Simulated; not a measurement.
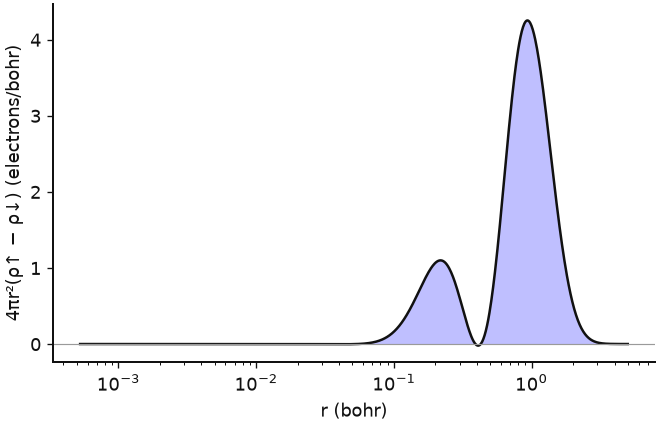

System: the Am⁵⁺ ion, configuration [Rn] 5f4 (high spin). The calculation used the in-house radial solver at this level: scalar-relativistic Kohn-Sham, PBE, spin-polarised, spherical densities, point nucleus.

The plot shows the radial spin density.

**Read the plot.**

The curve integrates to 4 unpaired electrons, held by 5f (+4). Its largest value, 4.25 electrons/bohr, lies near r = 0.93 bohr. Regions of the opposite sign are negligible.

Run time: the run behind this needed 0.55 s on one thread (processor not recorded).
